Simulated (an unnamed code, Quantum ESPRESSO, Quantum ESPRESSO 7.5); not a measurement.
# Screening and band shifts of Ti2NO2 MXene, 1 layer

How does Ti2NO2 MXene, 1 layer respond to a gate-like field without added charge?

Calculated with Quantum ESPRESSO 7.5; plane-wave DFT, PBE, GBRV ultrasoft pseudopotentials (geometry and cross-check by the unnamed code with PAW datasets; geometry under PBE).

## (1) Set-up

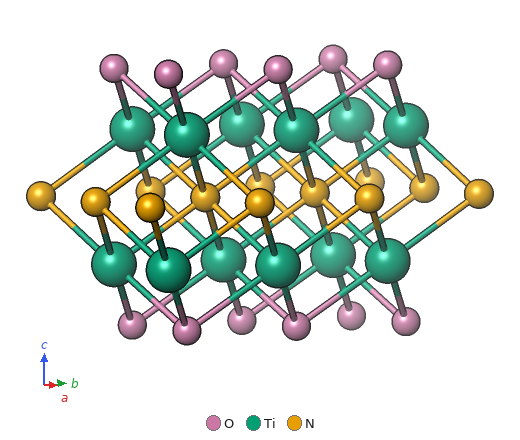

Start, viewed from the side, with the c axis up; oxygen pink, titanium teal, nitrogen orange. 2×3×1 cells are drawn. Some periodic images of atoms are drawn too.

The cell holds 5 atoms: 2 O, 2 Ti and 1 N. Its edges and angles: a = 3.029 Å, b = 3.029 Å, c = 21.716 Å, α = 90.0°, β = 90.0°, γ = 120.0°. It derives from Ti2NO2. Vacuum lies along c.

This run has no spin polarisation although its electron count is odd. A spin-polarised state was not tried and may lie lower.

## (2) Geometry from the unnamed code

The geometry comes first, from a plane-wave PAW code, so that the later runs on this slab share one structure.

Input file input.yaml:

```yaml
crystal:
  lattice:
    - [3.02874, 0.0, 0.0]
    - [-1.51437, 2.6229657815, 0.0]
    - [0.0, 0.0, 21.715841334]
  atoms:
    - { symbol: O, position: [0.3333333333, 0.6666666667, 0.391419327] }
    - { symbol: Ti, position: [0.6666666667, 0.3333333333, 0.4449682795] }
    - { symbol: "N", position: [0.0, 0.0, 0.5] }
    - { symbol: Ti, position: [0.3333333333, 0.6666666667, 0.5550317205] }
    - { symbol: O, position: [0.6666666667, 0.3333333333, 0.608580673] }
kpoints:
  mp_grid: { grid: [12, 12, 1] }
hamiltonian:
  xc: pbe
scf:
  occupations: { method: fermi_dirac, width: 0.05 }
  convergence: { dr2_threshold: 1.0e-08 }
efield:
  axis: 3
  dipole_correction: true
  ramp_position: 0.97
  ramp_width: 0.04
relax:
  f_tol: 0.01
  cell: { fix: [c, alpha, beta] }
output:
  write_potential: true
  write_density: true
  volumetric_format: npy
```

Started as:

```console
dft run input.yaml --threads 4 --pin off --max-ram 8192MiB --backend cpu --events-out ev --progress --plain --runs-dir out
```

Numbers of over 12 decimals in the logs are rounded to 6 here.

Log:

```text
Warning: relax.cell: scf.convergence.dr2_threshold = 1e-8 eV is looser than the 5e-10 eV advised for a relaxation that steers and ends on the stress (1e-10 eV for each atom of the cell: 5). What an SCF threshold leaves in a stress goes as its square root, and in the free energy as the threshold itself, and one threshold admits the most on a small cell: [figures from the program's tests cut] Set scf.convergence.dr2_threshold to 5e-10 eV or tighter. The threshold is an SCF's pass mark: one that does not reach it within its budget of iterations ends unconverged, or closes short of it on a stop that the run arms, and scf.convergence.dr2_threshold's page says what that costs each kind of run
Engine: dft, aarch64-unknown-linux-gnu
Pseudopotentials: kind: paw
Pseudopotential: O, paw, valence charge 6, recommended cutoff 420 eV (normal), O.paw
Pseudopotential: Ti, paw, valence charge 12, recommended cutoff 420 eV (normal), Ti.paw
Pseudopotential: N, paw, valence charge 5, recommended cutoff 420 eV (normal), N.paw
Functional definition: PBE
  parameter kappa = 0.804
  parameter beta = 0.066725
  exchange = pbe_x(kappa = kappa, mu = beta*pi^2/3)
  correlation = pbe_c(beta = beta)
Crystal: 5 atoms, lattice volume = 172.517 Å³
Basis set: ecut = 420 eV, 3313 PW (Γ), exchange–correlation on 48×48×300 points (8 copies of the dense FFT grid, shifted against one another)
Bands: 26, of which v1, the nominal top of the filled ones, is band 21 counted from 1 (20 counted from 0)
Symmetry: 6 space group operations
k-points: 19 of 144 (time reversal used)
Non-local potential: O, projectors of the file, l = 0: 2, l = 1: 2, l = 2: 1
Non-local potential: Ti, projectors of the file, l = 0: 3, l = 1: 2, l = 2: 3, l = 3: 1
Non-local potential: N, projectors of the file, l = 0: 2, l = 1: 2, l = 2: 1
PAW form: soft (Blöchl's): semilocal exchange-correlation on the pseudo side does not see the compensation charge
PAW one-centre angular grid: O, 110 points (default); XC on 64 Gauss nodes
PAW one-centre angular grid: Ti, 590 points (default); XC on 64 Gauss nodes
PAW one-centre angular grid: N, 110 points (default); XC on 64 Gauss nodes
Initial density: superposition of atomic densities (neutral atoms: chi_scale 0, normalization atom), corrected by the library's trained network
Initial wavefunctions: pseudopotential atomic-orbital guess
Functional: x = pbe(κ = 0.804, μ = 0.219515), c = pbe(β = 0.066725)
SCF iter   1: F=—  HF=-6524.464654 eV  |F-HF|=—  |Δ(HF+E_count)|=         —  Δρ=4.73e-3  dr2=1.29e-1  ethr=1.77e-3  p=0.000 e·Å  D=2.19e-5 V/Å  ΔV_dip=-0.00 eV  dr2_dipole=3.71e-9  V_vac-E_F(+/−)=7.27/7.27 eV  ⟨swp⟩=7.4  Hψ=2431  notcnv=0
efield: sawtooth ramp at fractional position 0.9700 (set: `efield.ramp_position`, or a place that a band, a saddle search or an elastic batch's reference lends), width 0.0400; the density the first Hamiltonian is built on has a dipole p = 0.000 e·Å; the dipole correction subtracts the counter field D = 2.19e-5 V/Å, which shifts the + side's vacuum level by -0.00 eV against the − side's; the planar-averaged density in the ramp window peaks in size at 7.5e-6 e/Å³
preconditioner: auto → LDOS  [metal: Δε(μ)=0.047 eV  Ē_g=8.532 eV  σ=0.050 eV  W_gap=0.22  n_scr=14 (ndim 8)  ℏωp=14.1 eV  f_vac=0.669  D(μ)=2.48/eV (n_scr^D=10)  β→1.0]
SCF iter   2: F=—  HF=-6524.450329 eV  |F-HF|=—  |Δ(HF+E_count)|=   1.43e-2  Δρ=3.44e-3  dr2=2.21e-2  ethr=3.15e-4  p=-0.000 e·Å  D=-7.50e-5 V/Å  ΔV_dip=0.00 eV  dr2_dipole=2.07e-7  V_vac-E_F(+/−)=7.37/7.37 eV  ⟨swp⟩=2.9  Hψ=972  notcnv=0  defer=1
SCF iter   3: F=—  HF=-6524.447354 eV  |F-HF|=—  |Δ(HF+E_count)|=   2.98e-3  Δρ=1.10e-3  dr2=2.73e-3  ethr=5.39e-5  p=-0.000 e·Å  D=-1.92e-5 V/Å  ΔV_dip=0.00 eV  dr2_dipole=2.94e-8  V_vac-E_F(+/−)=7.34/7.34 eV  ⟨swp⟩=3.3  Hψ=1089  notcnv=0  defer=1
SCF iter   4: F=—  HF=-6524.447007 eV  |F-HF|=—  |Δ(HF+E_count)|=   3.46e-4  Δρ=1.94e-4  dr2=9.86e-5  ethr=6.66e-6  p=-0.000 e·Å  D=-6.23e-6 V/Å  ΔV_dip=0.00 eV  dr2_dipole=5.11e-9  V_vac-E_F(+/−)=7.35/7.35 eV  ⟨swp⟩=2.1  Hψ=676  notcnv=0  defer=1
SCF iter   5: F=—  HF=-6524.447035 eV  |F-HF|=—  |Δ(HF+E_count)|=   2.80e-5  Δρ=4.89e-5  dr2=2.86e-6  ethr=2.41e-7  p=-0.000 e·Å  D=-1.25e-6 V/Å  ΔV_dip=0.00 eV  dr2_dipole=3.98e-10  V_vac-E_F(+/−)=7.35/7.35 eV  ⟨swp⟩=2.1  Hψ=850  notcnv=0  defer=1
SCF iter   6: F=—  HF=-6524.447064 eV  |F-HF|=—  |Δ(HF+E_count)|=   2.86e-5  Δρ=1.16e-5  dr2=1.51e-7  ethr=6.97e-9  p=0.000 e·Å  D=8.06e-8 V/Å  ΔV_dip=-0.00 eV  dr2_dipole=9.16e-11  V_vac-E_F(+/−)=7.35/7.35 eV  ⟨swp⟩=3.2  Hψ=1071  notcnv=0  defer=1
SCF iter   7: F=-6524.447065 eV  HF=-6524.447064 eV  |F-HF|=1.59e-7  |Δ(HF+E_count)|=   3.75e-7  Δρ=2.58e-6  dr2=5.81e-9  ethr=2.44e-11  p=0.000 e·Å  D=5.76e-7 V/Å  ΔV_dip=-0.00 eV  dr2_dipole=2.05e-11  V_vac-E_F(+/−)=7.35/7.35 eV  ⟨swp⟩=11.2  Hψ=3867  notcnv=0
SCF 1 converged in 7 iterations: F = -6524.447065 eV  dr2 = 5.81e-9
  greatest PAW one-centre occupation: 0.999 electrons in one spin orbital (limit 2), on the Ti atom at site 1 (counted from 0), in its partial waves of l = 0
relax step   1: F+E_penalty+E_count = -6524.44706465 eV  Δ(F+E_penalty+E_count) = +0.000e0 eV  max|allowed force component| = 3.847e0 eV/Å  Δτ_max = 0.0000 Å  P = -4.471 GPa  Ω = 172.517 Å³  fix = [c, alpha, beta]  reactions: c -4.784 GPa  (7 SCF iters, accepted)
Crystal: 5 atoms, lattice volume = 171.605 Å³
Basis set: ecut = 420 eV, 3289 PW (Γ), exchange–correlation on 48×48×300 points (8 copies of the dense FFT grid, shifted against one another)
Initial density: handed on by an earlier stage of this run
Initial wavefunctions: those handed on with the density
iter 1 solved again at ethr=8.32e-4 eV; its pass at ethr=3.10e-3 eV (dr2=3.41e-1 eV) is discarded
SCF iter   1: F=—  HF=-6525.361719 eV  |F-HF|=—  |Δ(HF+E_count)|=         —  Δρ=1.44e-2  dr2=3.52e-1  ethr=8.32e-4  p=0.000 e·Å  D=4.83e-7 V/Å  ΔV_dip=-0.00 eV  dr2_dipole=1.82e-10  V_vac-E_F(+/−)=7.07/7.07 eV  ⟨swp⟩=1.6  Hψ=3451  notcnv=0
efield: sawtooth ramp at fractional position 0.9700 (set: `efield.ramp_position`, or a place that a band, a saddle search or an elastic batch's reference lends), width 0.0400; the density the first Hamiltonian is built on has a dipole p = 0.000 e·Å; the dipole correction subtracts the counter field D = 4.83e-7 V/Å, which shifts the + side's vacuum level by -0.00 eV against the − side's; the planar-averaged density in the ramp window peaks in size at 4.5e-6 e/Å³
[...]
relax step   5: F+E_penalty+E_count = -6525.27244273 eV  Δ(F+E_penalty+E_count) = -5.631e-4 eV  max|allowed force component| = 3.404e-2 eV/Å  Δτ_max = 0.0082 Å  P = -0.036 GPa  Ω = 169.198 Å³  energy of the carried Pulay correction = +4.091e-3 eV  fix = [c, alpha, beta]  reactions: c -0.019 GPa  (6 SCF iters, accepted)
[...]
relax step   6: F+E_penalty+E_count = -6525.27248128 eV  Δ(F+E_penalty+E_count) = -3.855e-5 eV  max|allowed force component| = 3.313e-3 eV/Å  Δτ_max = 0.0015 Å  P = -0.000 GPa  Ω = 169.217 Å³  energy of the carried Pulay correction = +4.067e-3 eV  fix = [c, alpha, beta]  reactions: c +0.018 GPa  (5 SCF iters, accepted)
[...]
relax step   7: F+E_penalty+E_count = -6525.26891473 eV  Δ(F+E_penalty+E_count) = +3.567e-3 eV  max|allowed force component| = 3.107e-3 eV/Å  Δτ_max = 0.0000 Å  P = -0.043 GPa  Ω = 169.217 Å³  fix = [c, alpha, beta]  reactions: c -0.008 GPa  stress off target by 5.99e-2 GPa on what of the cell is left free  SCF on the basis re-selected at this cell (its energy is not comparable with the rows above)  (5 SCF iters)
[...]
relax step   8: F+E_penalty+E_count = -6525.26907061 eV  Δ(F+E_penalty+E_count) = -1.559e-4 eV  max|allowed force component| = 9.238e-4 eV/Å  Δτ_max = 0.0006 Å  P = -0.009 GPa  Ω = 169.107 Å³  energy of the carried Pulay correction = +1.323e-4 eV  fix = [c, alpha, beta]  reactions: c -0.006 GPa  (4 SCF iters, accepted)
iter 1 solved again at ethr=2.60e-7 eV; its pass at ethr=3.10e-3 eV (dr2=1.07e-4 eV) is discarded
SCF iter   1: F=—  HF=-6525.268970 eV  |F-HF|=—  |Δ(HF+E_count)|=         —  Δρ=2.94e-6  dr2=9.46e-9  ethr=2.60e-7  p=0.000 e·Å  D=8.83e-7 V/Å  ΔV_dip=-0.00 eV  dr2_dipole=1.81e-14  V_vac-E_F(+/−)=5.72/5.72 eV  ⟨swp⟩=4.7  Hψ=4174  notcnv=0
efield: sawtooth ramp at fractional position 0.9700 (set: `efield.ramp_position`, or a place that a band, a saddle search or an elastic batch's reference lends), width 0.0400; the density the first Hamiltonian is built on has a dipole p = 0.000 e·Å; the dipole correction subtracts the counter field D = 8.83e-7 V/Å, which shifts the + side's vacuum level by -0.00 eV against the − side's; the planar-averaged density in the ramp window peaks in size at 3.1e-6 e/Å³
eigensolver tolerance schedule: the retry pair's looser diagonalisation over-reported the residual by 11262.74 of it (diagonalisation noise at 16.98 of the residual, at the tolerance the schedule requests for it); recorded, not acted on — ethr = c·dr2/N_el stays at c = 1.0e-1
preconditioner: auto → LDOS  [metal: Δε(μ)=0.037 eV  Ē_g=9.083 eV  σ=0.050 eV  W_gap=0.18  n_scr=14 (ndim 8)  ℏωp=14.3 eV  f_vac=0.676  D(μ)=3.23/eV (n_scr^D=12)  β→1.0]
SCF iter   2: F=—  HF=-6525.268978 eV  |F-HF|=—  |Δ(HF+E_count)|=   7.99e-6  Δρ=2.80e-6  dr2=9.00e-9  ethr=2.31e-11  p=0.000 e·Å  D=6.84e-7 V/Å  ΔV_dip=-0.00 eV  dr2_dipole=1.91e-13  V_vac-E_F(+/−)=5.72/5.72 eV  ⟨swp⟩=16.1  Hψ=4823  notcnv=0
SCF iter   3: F=-6525.268978 eV  HF=-6525.268978 eV  |F-HF|=7.10e-9  |Δ(HF+E_count)|=  1.51e-10  Δρ=7.41e-7  dr2=3.44e-10  ethr=2.20e-11  p=0.000 e·Å  D=8.36e-7 V/Å  ΔV_dip=-0.00 eV  dr2_dipole=6.51e-14  V_vac-E_F(+/−)=5.72/5.72 eV  ⟨swp⟩=7.8  Hψ=3450  notcnv=0
SCF 9 converged in 3 iterations: F = -6525.268978 eV  dr2 = 3.44e-10
relax step   9: F+E_penalty+E_count = -6525.26897817 eV  Δ(F+E_penalty+E_count) = +9.244e-5 eV  max|allowed force component| = 9.784e-4 eV/Å  Δτ_max = 0.0000 Å  P = -0.010 GPa  Ω = 169.107 Å³  fix = [c, alpha, beta]  reactions: c -0.006 GPa  stress off target by 1.15e-2 GPa on what of the cell is left free  SCF on the basis re-selected at this cell (its energy is not comparable with the rows above)  (3 SCF iters)
basis re-selected at this cell: Δ(F+E_penalty+E_count) = +9.244e-5 eV, ΔP = -0.001 GPa vs the last step (what re-selecting the basis moved, of the pressure what is left beyond the Pulay correction that the steps carried, after the strain that the cell walked since its last selection, with what the two solves' SCF thresholds leave and, on support functions, any second-order correction that the steps lacked; it is no m [...]
WARN: The output density's exchange-correlation potential varies sharply where the density is thin. Do not read a vacuum level from v_tot or v_xc, or from such a field of the output density. On a cell that repeats whose density bears no net charge and no dipole along the vacuum's axis use v_es (v_loc + v_h of the components); under efield.dipole_correction with no amplitude use v_es + v_field, which holds any externa [...]
SCF converged after 3 iterations
Free energy (F): -6525.268978 eV
Harris-Foulkes:  -6525.268978 eV  (|F-HF|=7.10e-9)
Internal energy: -6525.242224 eV  (E = F + TS)
E sigma→0 (E₀):  -6525.255601 eV
Entropy (-TS):   -0.026754 eV (-5.351 meV/atom)
Fermi energy:    -0.049082 eV
Dipole field:    D = 0.000000 V/Å  (p = 0.000000 e·Å, saw-weighted, corrected)
Work function:   Φ+ = 5.7191 eV   Φ− = 5.7191 eV
Levels:          The Fermi level and band energies are counted from a zero that moves with the ramp; work functions are not
--- Per-component energies (eV) ---
  E_band       = -842.263453
  E_kinetic    = 1027.718217
  E_local      = -41525.155727  (includes V_loc(G=0)·N_el)
  E_nonlocal   = 150.331899
  E_hartree    = 20221.916337
  E_xc         = -405.513491
  E_vxc        = -512.535443  (∫ρ·V_xc dr)
  E_paw        = -2534.874455  (= ΣΔE_a)
  E_vpaw       = -426.459617  (= ΣTr[D̂ρ^β])
  E_aug_tail   = 0.005278  (compensation charges beyond the density's cutoff)
  E_efield     = 0.000000  (sawtooth field / dipole correction)
  E_vefield    = -0.000004  (∫n·V_field dr)
  E_ewald      = 16540.329720
  E_smearing   = -0.026754  (= −TS)
  E_closure    = -0.000000  (closes the sum)
  Σ components = -6525.268978   (vs F -6525.268978, Δ=0.00e0)
--- Forces (eV/Å), atoms counted from 1 ---
  atom   1  O      0.00000000    -0.00000000     0.00097839
  atom   2  Ti     0.00000000    -0.00000000     0.00052778
  atom   3  N      0.00000000     0.00000000     0.00000082
  atom   4  Ti    -0.00000000     0.00000000    -0.00052899
  atom   5  O      0.00000000     0.00000000    -0.00097804
  max |Σ_I F_I| component: 4.44e-8 eV/Å
--- Stress (GPa, compression-positive) ---
       -0.011485       0.000000       0.000000
        0.000000      -0.011485       0.000000
        0.000000       0.000000      -0.005766
  P = ⅓ Tr σ = -0.0096 GPa (-0.096 kbar)
--- Band table (eV; the first three rows and the last of 19) ---
  k-point 0: bands = [... 17 lower, -2.8157, -2.3132, -2.3132, -0.0340, -0.0340, 0.7227, 0.8929, 0.8929, ... 1 higher]
  k-point 1: bands = [... 17 lower, -2.8321, -2.6410, -2.5518, 0.0575, 0.2185, 0.5573, 0.9082, 1.1784, ... 1 higher]
  k-point 2: bands = [... 17 lower, -3.8430, -3.0060, -2.5471, -0.0859, 0.6019, 0.7837, 1.0978, 1.4617, ... 1 higher]
  k-point 18: bands = [... 17 lower, -4.4607, -3.8228, -3.8228, 0.5008, 0.9054, 0.9054, 1.6934, 1.8551, ... 1 higher]
--- Relaxed structure (7 steps of the walk, 7 accepted, 2 SCFs on fresh bases) ---
  F+E_penalty+E_count = -6525.26897817 eV   max|allowed force component| = 9.784e-4 eV/Å   (the final SCF, on the basis selected at the relaxed cell)
  cell:  # Å, volume = 169.1065 Å³
    - [2.998655, -1.113366775859734e-18, 0]
    - [-1.499328, 2.596911, 0]
    - [0, 0, 21.715841334]
  atoms:
    - { symbol: O, position: [0.333333, 0.666667, 0.398345] }
    - { symbol: Ti, position: [0.666667, 0.333333, 0.441682] }
    - { symbol: N, position: [0, 0, 0.500000] }
    - { symbol: Ti, position: [0.333333, 0.666667, 0.558318] }
    - { symbol: O, position: [0.666667, 0.333333, 0.601655] }
```

It took 26 s on 4 threads of Arm Neoverse V1, shared host; peak memory 0.47 GiB.

Relaxation path:

| step | energy less that of the first step (eV) | largest force component (eV/Å) | pressure (GPa) | volume (Å³) |
| --- | --- | --- | --- | --- |
| 1 | 0.0000 | 3.8470 | -4.47 | 172.52 |
| 2 | -0.7846 | 0.7979 | -1.47 | 171.60 |
| 3 | -0.8188 | 0.3422 | 0.46 | 167.41 |
| 4 | -0.8248 | 0.0447 | 0.08 | 169.41 |
| 5 | -0.8254 | 0.0340 | -0.04 | 169.20 |
| 6 | -0.8254 | 0.0033 | 0.00 | 169.22 |
| 7* | -0.8218 | 0.0031 | -0.04 | 169.22 |
| 8 | -0.8220 | 0.0009 | -0.01 | 169.11 |
| 9* | -0.8219 | 0.0010 | -0.01 | 169.11 |

Relaxation steps marked * repeat the geometry before them on a plane-wave basis chosen anew for their cell, so energy and pressure can jump there.

Forces are held to the 6 operations that the run works with; a distortion that breaks them can't arise in this run.

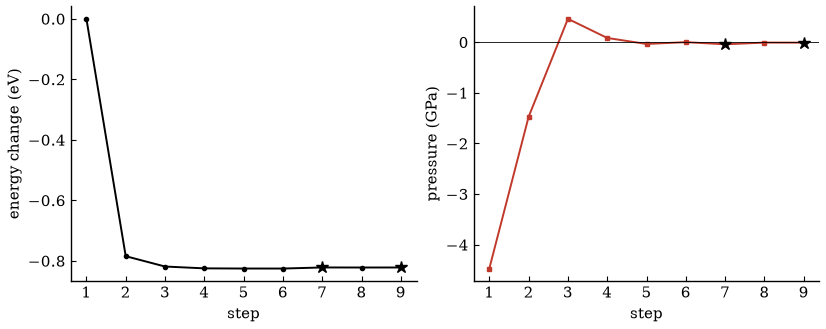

Energy and pressure along the relaxation. Stars mark steps on a basis chosen anew.

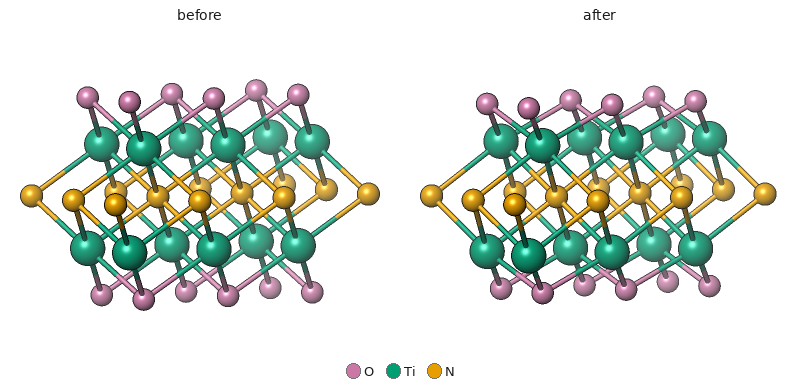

Before and after, at one scale.

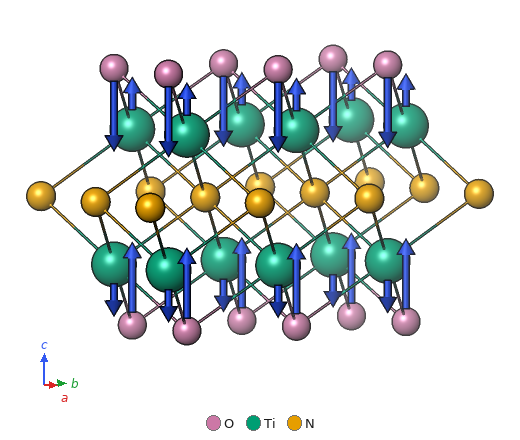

Displacements in the relaxation, exaggerated, measured against the changing cell; the longest in the cell stands for 0.15 Å. 2×3×1 cells are drawn. Some periodic images of atoms are drawn too.

| cell as run | before | after | change |
| --- | --- | --- | --- |
| a (Å) | 3.029 | 2.999 | -1.0 % |
| b (Å) | 3.029 | 2.999 | -1.0 % |

The atoms that moved most (Å, along periodic axes as changes of fractional coordinates times the final cell, across vacuum about the mean position):

| atom | dx | dy | dz | length |
| --- | --- | --- | --- | --- |
| O5 | 0.000 | 0.000 | -0.150 | 0.150 |
| O1 | 0.000 | 0.000 | 0.150 | 0.150 |
| Ti4 | 0.000 | 0.000 | 0.071 | 0.071 |
| Ti2 | 0.000 | 0.000 | -0.071 | 0.071 |

The relaxed structure:

```xyz
5
Lattice="2.9987 0.0000 0.0000 -1.4993 2.5969 0.0000 0.0000 0.0000 21.7158" Properties=species:S:1:pos:R:3
O     0.0000    1.7313    8.6504
Ti    1.4993    0.8656    9.5915
N     0.0000    0.0000   10.8579
Ti    0.0000    1.7313   12.1243
O     1.4993    0.8656   13.0654
```

This step gave:

| Property | Result |
| --- | --- |
| free energy | -6525.2690 eV |
| energy at zero smearing | -6525.2556 eV |
| smearing term TS | 0.02675 eV |
| Fermi energy | -0.04908 eV |
| symmetry operations | 6 |
| work function of the upper face | 5.719 eV |
| work function of the lower face | 5.719 eV |
| dipole along the normal | 4.33e-7 e·Å |

[end of part 1 of 6]

[Logs are printed without paths, hosts, clocks, repeated set-up lines and the standing remarks that a program may print on its own settings, such as how far it seeks lower states.]

[Hosts, paths, dates, database ids (printed as entryN), source tags and the programs' standing remarks are cut or masked in the printed files.]

[Maps of the electrostatic potential energy from the unnamed code leave out the sawtooth potential of an applied field or a dipole correction, so their vacuum need not be flat; planar profiles and work functions include it.]
